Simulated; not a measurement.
# Minibands of GaN/AlN superlattices, part 6 of 7

Aim: gap, minibands and decay constants of GaN/AlN superlattices of several periods. The crystals are GaN zinc blende(001) and AlN zinc blende(001), on a common net of side 3.217 Å (+0.0 % and +3.4 % against typed lattice constants near PBE's). Layer spacings come from each crystal relaxed along the normal on that net, and the joins take bond lengths estimated from both crystals. The stacks are then relaxed. The first steps treat the bulk crystals alone.

PBE DFT, plane waves, PAW files (the session's first sound run).

So far, gap on path (eV): step 3 (the bulk crystal and its band edges, strain 0, crystal GaN zinc blende(001)) 1.54; step 10 (band edges of the superlattice, atomic layers of each crystal 4×4, k-mesh 8×8×4) 2.45; step 13 (band edges of the superlattice, atomic layers of each crystal 6×6, k-mesh 8×8×2) 2.39; step 16 (band edges of the superlattice, atomic layers of each crystal 8×8, k-mesh 8×8×2) 2.26; step 19 (band edges of the superlattice, atomic layers of each crystal 10×10, k-mesh …) 2.15.

**21. Relaxing the interfaces, stack GaN 12 / AlN 12, atomic layers of each crystal 12×12**

This step: PBE DFT, plane waves, PAW files.

System of this step: GaN (12) / AlN (12). The cell holds 24 atoms: 12 N, 6 Ga and 6 Al. Its edges and angles: a = 3.217 Å, b = 3.217 Å, c = 26.344 Å, α = 90.0°, β = 90.0°, γ = 90.0°. Regions: 0: GaN, 12 atoms (6 N and 6 Ga); 1: AlN, 12 atoms (6 N and 6 Al). The structure's axis is c.

The stack is relaxed at a fixed cell, since the spacings at the joins were only estimated. The total length stays as laid.

input.yaml

```yaml
crystal:
  lattice:
    - [3.2173358544, 0.0, 0.0]
    - [0.0, 3.2173358544, 0.0]
    - [0.0, 0.0, 26.3443156107]
  atoms:
    - { symbol: "N", position: [0.5, 0.0, 0.0] }
    - { symbol: Ga, position: [0.5, 0.5, 0.0431488138] }
    - { symbol: "N", position: [0.0, 0.5, 0.0862976276] }
    - { symbol: Ga, position: [0.0, 0.0, 0.1294464415] }
    - { symbol: "N", position: [0.5, 0.0, 0.1725952553] }
    - { symbol: Ga, position: [0.5, 0.5, 0.2157440691] }
    - { symbol: "N", position: [0.0, 0.5, 0.2588928829] }
    - { symbol: Ga, position: [0.0, 0.0, 0.3020416968] }
    - { symbol: "N", position: [0.5, 0.0, 0.3451905106] }
    - { symbol: Ga, position: [0.5, 0.5, 0.3883393244] }
    - { symbol: "N", position: [0.0, 0.5, 0.4314881382] }
    - { symbol: Ga, position: [0.0, 0.0, 0.4746369521] }
    - { symbol: "N", position: [0.5, 0.0, 0.5166559339] }
    - { symbol: Al, position: [0.5, 0.5, 0.5568376046] }
    - { symbol: "N", position: [0.0, 0.5, 0.5970192752] }
    - { symbol: Al, position: [0.0, 0.0, 0.6372009459] }
    - { symbol: "N", position: [0.5, 0.0, 0.6773826165] }
    - { symbol: Al, position: [0.5, 0.5, 0.7175642872] }
    - { symbol: "N", position: [0.0, 0.5, 0.7577459578] }
    - { symbol: Al, position: [0.0, 0.0, 0.7979276285] }
    - { symbol: "N", position: [0.5, 0.0, 0.8381092991] }
    - { symbol: Al, position: [0.5, 0.5, 0.8782909698] }
    - { symbol: "N", position: [0.0, 0.5, 0.9184726405] }
    - { symbol: Al, position: [0.0, 0.0, 0.9586543111] }
kpoints:
  mp_grid: { grid: [8, 8, 2] }
scf:
  occupations: { method: fixed }
  max_iter: 120
hamiltonian:
  xc: pbe
output:
  eigenvalues: false
  forces: true
relax:
  f_tol: 0.02
  max_steps: 40
```

Run with:

```bash
$ dft run input.yaml --threads 8 --pin off --max-ram 20480MiB --backend cpu --events-out ev --progress --plain --runs-dir out
```

Numbers of over 12 decimals in the logs are rounded to 6 here.

Output:

```text
[...]
Crystal: 24 atoms, lattice volume = 272.697 Å³
Basis set: ecut = 420 eV, 5345 PW (Γ), exchange–correlation on 48×48×360 points (8 copies of the dense FFT grid, shifted against one another)
Bands: 102, of which v1, the nominal top of the filled ones, is band 78 counted from 1 (77 counted from 0)
Symmetry: 4 space group operations
[...]
k-points: 50 of 128
[...]
- { symbol: N, position: [0.0, 0.5, 0.597533] }
    - { symbol: Al, position: [0.0, 0.0, 0.637723] }
    - { symbol: N, position: [0.5, 0.0, 0.677913] }
    - { symbol: Al, position: [0.5, 0.5, 0.718099] }
    - { symbol: N, position: [0.0, 0.5, 0.758292] }
    - { symbol: Al, position: [0.0, 0.0, 0.798484] }
    - { symbol: N, position: [0.5, 0.0, 0.838679] }
    - { symbol: Al, position: [0.5, 0.5, 0.878874] }
    - { symbol: N, position: [0.0, 0.5, 0.919076] }
    - { symbol: Al, position: [0.0, 0.0, 0.959194] }
[...]
[key lines of the parts left out:]
SCF converged after 3 iterations
Free energy (F): -30552.505104 eV
Fermi energy:    8.111873 eV
```

The job ended after 38 s (8 threads of Arm Neoverse V2, shared host; peak memory 1.9 GiB; 4.9 min of CPU time).

The largest force component on a free atom ends at 0.0045 eV/Å.

**22. Band edges of the superlattice, atomic layers of each crystal 12×12, k-mesh 8×8×2**

Another period, with its own band edges.

input.yaml

```yaml
crystal:
  lattice:
    - [3.2173358544, 0.0, 0.0]
    - [0.0, 3.2173358544, 0.0]
    - [0.0, 0.0, 26.3443156107]
  atoms:
    - { symbol: "N", position: [0.5, 0.0, -0.0011003566] }
    - { symbol: Ga, position: [0.5, 0.5, 0.042486014] }
    - { symbol: "N", position: [0.0, 0.5, 0.0857368913] }
    - { symbol: Ga, position: [0.0, 0.0, 0.1288802452] }
    - { symbol: "N", position: [0.5, 0.0, 0.1720345326] }
    - { symbol: Ga, position: [0.5, 0.5, 0.2151901619] }
    - { symbol: "N", position: [0.0, 0.5, 0.2583468715] }
    - { symbol: Ga, position: [0.0, 0.0, 0.3014997854] }
    - { symbol: "N", position: [0.5, 0.0, 0.3446551544] }
    - { symbol: Ga, position: [0.5, 0.5, 0.3878007722] }
    - { symbol: "N", position: [0.0, 0.5, 0.4309348103] }
    - { symbol: Ga, position: [0.0, 0.0, 0.4741731109] }
    - { symbol: "N", position: [0.5, 0.0, 0.5177454166] }
    - { symbol: Al, position: [0.5, 0.5, 0.5574323642] }
    - { symbol: "N", position: [0.0, 0.5, 0.5975333014] }
    - { symbol: Al, position: [0.0, 0.0, 0.6377234186] }
    - { symbol: "N", position: [0.5, 0.0, 0.6779126026] }
    - { symbol: Al, position: [0.5, 0.5, 0.7180993073] }
    - { symbol: "N", position: [0.0, 0.5, 0.7582921759] }
    - { symbol: Al, position: [0.0, 0.0, 0.7984841172] }
    - { symbol: "N", position: [0.5, 0.0, 0.8386786368] }
    - { symbol: Al, position: [0.5, 0.5, 0.878874027] }
    - { symbol: "N", position: [0.0, 0.5, 0.9190761918] }
    - { symbol: Al, position: [0.0, 0.0, 0.9591936299] }
kpoints:
  mp_grid: { grid: [8, 8, 2] }
  band_path: { path: [VBM, CBM], npoints: 24 }
scf:
  occupations: { method: fixed }
  max_iter: 120
hamiltonian:
  xc: pbe
output:
  eigenvalues: true
  write_potential: true
  write_density: true
  volumetric_format: npy
```

Output:

```text
[...]
Crystal: 24 atoms, lattice volume = 272.697 Å³
Basis set: ecut = 420 eV, 5345 PW (Γ)
Bands: 102, of which v1, the nominal top of the filled ones, is band 78 counted from 1 (77 counted from 0)
Symmetry: 4 space group operations
[...]
k-points: 50 of 128
[...]
--- Band table (eV; the first three rows and the last of 50) ---
  k-point 0: bands = [... 74 lower, 7.7960, 8.0339, 8.1118, 8.1119, 10.1693, 10.9420, 11.0913, 11.5247, ... 20 higher]
  k-point 1: bands = [... 74 lower, 7.8031, 7.9457, 8.1114, 8.1115, 10.2183, 10.9162, 10.9709, 11.4491, ... 20 higher]
  k-point 2: bands = [... 74 lower, 7.7820, 7.8812, 7.9660, 8.0758, 10.9058, 11.4533, 11.5088, 11.9979, ... 20 higher]
  k-point 49: bands = [... 74 lower, 5.8800, 5.8895, 5.8895, 5.9187, 11.2153, 11.2683, 11.5905, 11.6066, ... 20 higher]
[key lines of the parts left out:]
SCF converged after 7 iterations
Free energy (F): -30552.505040 eV
Fermi energy:    8.111916 eV
```

Run time: 1.7 min. Hardware: 8 threads; peak memory 2.2 GiB; 14 min of CPU time.

The searched edges give 2.06 eV, as on the mesh.

For the gap on path, step 7 gave 2.57 eV; this run, with 24 atoms and atomic layers of each crystal 12×12, gives 2.06 eV.

**23. Minibands and complex bands along the stacking, atomic layers of each crystal 12×12, k-mesh 8×8×2**

This step: PBE DFT, plane waves, PAW files; complex bands by layer matching along the plane's normal.

The whole cell is now the period, so open channels are minibands and Im kz is the decay through the stack.

Edit input.yaml of step 22 so:

```diff
@@ -32,3 +32,2 @@
   mp_grid: { grid: [8, 8, 2] }
-  band_path: { path: [VBM, CBM], npoints: 24 }
 scf:
@@ -40,4 +39,6 @@
   eigenvalues: true
-  write_potential: true
-  write_density: true
-  volumetric_format: npy
+  transmission:
+    leads: [[0, 0]]
+    kpoints: [[0.0, 0.0], [0.5, 0.0]]
+    e_range: [-1.5, 3.56]
+    de: 0.07
```

Output:

```text
[...]
Crystal: 24 atoms, lattice volume = 272.697 Å³
Basis set: ecut = 420 eV, 5345 PW (Γ)
Bands: 102, of which v1, the nominal top of the filled ones, is band 78 counted from 1 (77 counted from 0)
Symmetry: 4 space group operations
[...]
k-points: 50 of 128
[...]
k-point 2: bands = [... 74 lower, 7.7820, 7.8812, 7.9660, 8.0758, 10.9058, 11.4533, 11.5088, 11.9979, ... 20 higher]
  k-point 49: bands = [... 74 lower, 5.8800, 5.8895, 5.8895, 5.9187, 11.2153, 11.2683, 11.5905, 11.6066, ... 20 higher]
--- Transmission ---
  basis      : 89 plane waves across, 34 finite elements along
  points     : 2, as listed
[...]
channels       : 0.000000e0 a spin
[...]
slowest decay  : 0.1825 /Å at (0.0000, 0.0000)
[key lines of the parts left out:]
SCF converged after 7 iterations
Free energy (F): -30552.505040 eV
Fermi energy:    8.111916 eV
```

It took 24 s on 8 threads; peak memory 2 GiB.

At the listed wavevectors the last open channel is at -0.10 eV and the next at +2.07 eV on the grid. At +1.02 eV, the grid energy nearest the filling level (the middle of the gap on the SCF mesh), the slowest state at the listed wavevectors decays with κ = 0.182 Å⁻¹, its amplitude falling by e over 5.5 Å.

**24. Relaxing the interfaces, stack GaN 16 / AlN 16, atomic layers of each crystal 16×16**

This step: PBE DFT, plane waves, PAW files.

System of this step: GaN (16) / AlN (16). The cell holds 32 atoms: 16 N, 8 Ga and 8 Al. Cell: a = 3.217 Å, b = 3.217 Å, c = 35.125 Å, α = 90.0°, β = 90.0°, γ = 90.0°. Regions: 0: GaN, 16 atoms (8 N and 8 Ga); 1: AlN, 16 atoms (8 N and 8 Al). The structure's axis is c.

The stack is relaxed at a fixed cell, since the spacings at the joins were only estimated. The total length stays as laid.

input.yaml

```yaml
crystal:
  lattice:
    - [3.2173358544, 0.0, 0.0]
    - [0.0, 3.2173358544, 0.0]
    - [0.0, 0.0, 35.1254539426]
  atoms:
    - { symbol: "N", position: [0.5, 0.0, 0.0] }
    - { symbol: Ga, position: [0.5, 0.5, 0.032361887] }
    - { symbol: "N", position: [0.0, 0.5, 0.0647237739] }
    - { symbol: Ga, position: [0.0, 0.0, 0.0970856609] }
    - { symbol: "N", position: [0.5, 0.0, 0.1294475478] }
    - { symbol: Ga, position: [0.5, 0.5, 0.1618094348] }
    - { symbol: "N", position: [0.0, 0.5, 0.1941713217] }
    - { symbol: Ga, position: [0.0, 0.0, 0.2265332087] }
    - { symbol: "N", position: [0.5, 0.0, 0.2588950956] }
    - { symbol: Ga, position: [0.5, 0.5, 0.2912569826] }
    - { symbol: "N", position: [0.0, 0.5, 0.3236188695] }
    - { symbol: Ga, position: [0.0, 0.0, 0.3559807565] }
    - { symbol: "N", position: [0.5, 0.0, 0.3883426434] }
    - { symbol: Ga, position: [0.5, 0.5, 0.4207045304] }
    - { symbol: "N", position: [0.0, 0.5, 0.4530664173] }
    - { symbol: Ga, position: [0.0, 0.0, 0.4854283043] }
    - { symbol: "N", position: [0.5, 0.0, 0.51694281] }
    - { symbol: Al, position: [0.5, 0.5, 0.5470793206] }
    - { symbol: "N", position: [0.0, 0.5, 0.5772158311] }
    - { symbol: Al, position: [0.0, 0.0, 0.6073523417] }
    - { symbol: "N", position: [0.5, 0.0, 0.6374888522] }
    - { symbol: Al, position: [0.5, 0.5, 0.6676253628] }
    - { symbol: "N", position: [0.0, 0.5, 0.6977618733] }
    - { symbol: Al, position: [0.0, 0.0, 0.7278983839] }
    - { symbol: "N", position: [0.5, 0.0, 0.7580348944] }
    - { symbol: Al, position: [0.5, 0.5, 0.788171405] }
    - { symbol: "N", position: [0.0, 0.5, 0.8183079155] }
    - { symbol: Al, position: [0.0, 0.0, 0.8484444261] }
    - { symbol: "N", position: [0.5, 0.0, 0.8785809366] }
    - { symbol: Al, position: [0.5, 0.5, 0.9087174472] }
    - { symbol: "N", position: [0.0, 0.5, 0.9388539577] }
    - { symbol: Al, position: [0.0, 0.0, 0.9689904683] }
kpoints:
  mp_grid: { grid: [8, 8, 2] }
scf:
  occupations: { method: fixed }
  max_iter: 120
hamiltonian:
  xc: pbe
output:
  eigenvalues: false
  forces: true
relax:
  f_tol: 0.02
  max_steps: 40
```

Output:

```text
[...]
Crystal: 32 atoms, lattice volume = 363.592 Å³
Basis set: ecut = 420 eV, 7101 PW (Γ), exchange–correlation on 48×48×480 points (8 copies of the dense FFT grid, shifted against one another)
Bands: 136, of which v1, the nominal top of the filled ones, is band 104 counted from 1 (103 counted from 0)
Symmetry: 4 space group operations
[...]
k-points: 50 of 128
[...]
- { symbol: Al, position: [0.0, 0.0, 0.728329] }
    - { symbol: N, position: [0.5, 0.0, 0.758471] }
    - { symbol: Al, position: [0.5, 0.5, 0.788612] }
    - { symbol: N, position: [0.0, 0.5, 0.818753] }
    - { symbol: Al, position: [0.0, 0.0, 0.848894] }
    - { symbol: N, position: [0.5, 0.0, 0.879033] }
    - { symbol: Al, position: [0.5, 0.5, 0.909174] }
    - { symbol: N, position: [0.0, 0.5, 0.939316] }
    - { symbol: Al, position: [0.0, 0.0, 0.969390] }
[...]
[key lines of the parts left out:]
SCF converged after 4 iterations
Free energy (F): -40736.670220 eV
Fermi energy:    8.151592 eV
```

Elapsed: 79 s, on 8 threads; peak memory 2.9 GiB.

The largest force component on a free atom ends at 0.0050 eV/Å.

**25. Band edges of the superlattice, atomic layers of each crystal 16×16, k-mesh 8×8×2**

Another period, with its own band edges.

input.yaml

```yaml
crystal:
  lattice:
    - [3.2173358544, 0.0, 0.0]
    - [0.0, 3.2173358544, 0.0]
    - [0.0, 0.0, 35.1254539426]
  atoms:
    - { symbol: "N", position: [0.5, 0.0, -0.0008446677] }
    - { symbol: Ga, position: [0.5, 0.5, 0.031849469] }
    - { symbol: "N", position: [0.0, 0.5, 0.0642802899] }
    - { symbol: Ga, position: [0.0, 0.0, 0.096633781] }
    - { symbol: "N", position: [0.5, 0.0, 0.1289952867] }
    - { symbol: Ga, position: [0.5, 0.5, 0.1613605768] }
    - { symbol: "N", position: [0.0, 0.5, 0.1937256484] }
    - { symbol: Ga, position: [0.0, 0.0, 0.226091497] }
    - { symbol: "N", position: [0.5, 0.0, 0.2584585346] }
    - { symbol: Ga, position: [0.5, 0.5, 0.2908250503] }
    - { symbol: "N", position: [0.0, 0.5, 0.3231942023] }
    - { symbol: Ga, position: [0.0, 0.0, 0.3555613324] }
    - { symbol: "N", position: [0.5, 0.0, 0.3879324463] }
    - { symbol: Ga, position: [0.5, 0.5, 0.4202969574] }
    - { symbol: "N", position: [0.0, 0.5, 0.4526535037] }
    - { symbol: Ga, position: [0.0, 0.0, 0.4850847476] }
    - { symbol: "N", position: [0.5, 0.0, 0.5177728851] }
    - { symbol: Al, position: [0.5, 0.5, 0.547534046] }
    - { symbol: "N", position: [0.0, 0.5, 0.5776170356] }
    - { symbol: Al, position: [0.0, 0.0, 0.6077621688] }
    - { symbol: "N", position: [0.5, 0.0, 0.6379045409] }
    - { symbol: Al, position: [0.5, 0.5, 0.668044564] }
    - { symbol: "N", position: [0.0, 0.5, 0.6981874084] }
    - { symbol: Al, position: [0.0, 0.0, 0.7283286339] }
    - { symbol: "N", position: [0.5, 0.0, 0.7584706426] }
    - { symbol: Al, position: [0.5, 0.5, 0.7886118225] }
    - { symbol: "N", position: [0.0, 0.5, 0.8187531225] }
    - { symbol: Al, position: [0.0, 0.0, 0.84889401] }
    - { symbol: "N", position: [0.5, 0.0, 0.8790333996] }
    - { symbol: Al, position: [0.5, 0.5, 0.9091743399] }
    - { symbol: "N", position: [0.0, 0.5, 0.9393157176] }
    - { symbol: Al, position: [0.0, 0.0, 0.9693896674] }
kpoints:
  mp_grid: { grid: [8, 8, 2] }
  band_path: { path: [VBM, CBM], npoints: 24 }
scf:
  occupations: { method: fixed }
  max_iter: 120
hamiltonian:
  xc: pbe
output:
  eigenvalues: true
  write_potential: true
  write_density: true
  volumetric_format: npy
```

Output:

```text
[...]
Crystal: 32 atoms, lattice volume = 363.592 Å³
Basis set: ecut = 420 eV, 7101 PW (Γ)
Bands: 136, of which v1, the nominal top of the filled ones, is band 104 counted from 1 (103 counted from 0)
Symmetry: 8 space group operations
[...]
k-points: 30 of 128
[...]
--- Band table (eV; the first three rows and the last of 30) ---
  k-point 0: bands = [... 100 lower, 7.9370, 8.0664, 8.1517, 8.1517, 10.0685, 10.7386, 10.8584, 11.2883, ... 28 higher]
  k-point 1: bands = [... 100 lower, 7.9372, 8.0353, 8.1515, 8.1515, 10.0798, 10.6960, 10.8629, 11.2760, ... 28 higher]
  k-point 2: bands = [... 100 lower, 7.9142, 7.9408, 8.0063, 8.1127, 10.8362, 11.2349, 11.3822, 11.7400, ... 28 higher]
  k-point 29: bands = [... 100 lower, 5.9326, 5.9339, 5.9339, 5.9571, 11.1363, 11.1695, 11.4897, 11.5015, ... 28 higher]
[key lines of the parts left out:]
SCF converged after 7 iterations
Free energy (F): -40736.670136 eV
Fermi energy:    8.151667 eV
```

Elapsed: 2.2 min, on 8 threads; peak memory 3.1 GiB; 17 min of CPU time.

Levels at VBM (eV): -5.81, -5.46, -4.98, -4.74, -4.58, -4.14, -4.03, -3.35, -3.31, -2.67, -2.67, -2.58, -2.58, -2.50, -2.50, -2.48, -2.47, -2.36, -2.36, -2.30, -2.30, -2.03, -2.03, -1.98, -1.98, -1.63, -1.63, -1.57, -1.57, -1.57, -1.54, -1.20, -1.20, -1.13, -1.13, -0.82, -0.82, -0.79, -0.79, -0.74.

The searched edges give 1.92 eV, as on the mesh.

For the gap on path, step 7 gave 2.57 eV; this run, with 32 atoms and atomic layers of each crystal 16×16, gives 1.92 eV.

**26. Minibands and complex bands along the stacking, atomic layers of each crystal 16×16, k-mesh 8×8×2**

This step: PBE DFT, plane waves, PAW files; complex bands by layer matching along the plane's normal.

The whole cell is now the period, so open channels are minibands and Im kz is the decay through the stack.

Edit input.yaml of step 25 so:

```diff
@@ -40,3 +40,2 @@
   mp_grid: { grid: [8, 8, 2] }
-  band_path: { path: [VBM, CBM], npoints: 24 }
 scf:
@@ -48,4 +47,6 @@
   eigenvalues: true
-  write_potential: true
-  write_density: true
-  volumetric_format: npy
+  transmission:
+    leads: [[0, 0]]
+    kpoints: [[0.0, 0.0], [0.5, 0.0]]
+    e_range: [-1.5, 3.42]
+    de: 0.07
```

Output:

```text
[...]
Crystal: 32 atoms, lattice volume = 363.592 Å³
Basis set: ecut = 420 eV, 7101 PW (Γ)
Bands: 136, of which v1, the nominal top of the filled ones, is band 104 counted from 1 (103 counted from 0)
Symmetry: 8 space group operations
[...]
k-points: 30 of 128
[...]
k-point 29: bands = [... 100 lower, 5.9326, 5.9339, 5.9339, 5.9571, 11.1363, 11.1695, 11.4897, 11.5015, ... 28 higher]
--- Transmission ---
  basis      : 89 plane waves across, 44 finite elements along
  points     : 2, as listed
[...]
crystal 0  : Al8N16Ga8, at the sites [0, 0], period 35.1255 Å: whole cells are its period
[...]
channels       : 0.000000e0 a spin
[...]
slowest decay  : 0.1816 /Å at (0.0000, 0.0000)
[key lines of the parts left out:]
SCF converged after 7 iterations
Free energy (F): -40736.670136 eV
Fermi energy:    8.151667 eV
```

The job ended after 28 s (8 threads; peak memory 2.6 GiB).

Lower lead, k parallel (0, 0); values up to 0.51307 1/Å, a degenerate pair printed once or twice; energies at which all values exceed this have no row. Table of Im kz of the slowest decaying states by energy, zero at the highest filled level on the SCF mesh:

```csv
energy (eV),decay 1 (Å⁻¹),decay 2 (Å⁻¹)
-1.0100,-,-
-0.7300,0.00793,0.00951
-0.5200,0.0267,0.0267
-0.2400,0.0614,0.147
-0.0300,0.0714,0.208
0.2500,0.139,0.359
0.5300,0.167,0.443
0.7400,0.178,0.489
1.0200,0.182,-
1.2300,0.177,0.508
1.5100,0.160,0.469
1.7200,0.133,0.437
2.0000,0.0885,0.388
2.2800,0.0996,0.329
2.4900,0.0588,0.272
2.7700,0.0765,0.166
2.9800,0.0622,0.145
3.2600,0.0880,-
```

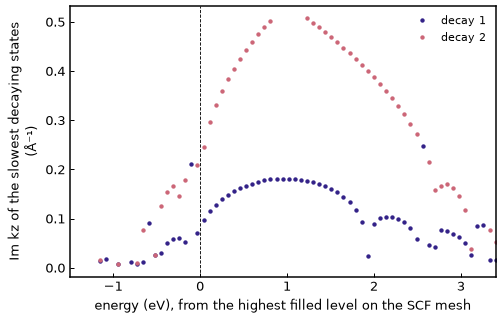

Im kz of the slowest decaying states against energy.

At the listed wavevectors the last open channel is at -0.10 eV and the next at +2.56 eV on the grid, wider than the gap, since narrow bands can fall between grid energies. At +0.95 eV, the grid energy nearest the filling level (the middle of the gap on the SCF mesh), the slowest state at the listed wavevectors decays with κ = 0.182 Å⁻¹, its amplitude falling by e over 5.5 Å.

[end of part 6 of 7]

[Logs are printed without paths, hosts, clocks, repeated set-up lines and the standing remarks that a program may print on its own settings, such as how far it seeks lower states.]

[Hosts, paths, dates, database ids (printed as entryN), source tags and the programs' standing remarks are cut or masked in the printed files.]
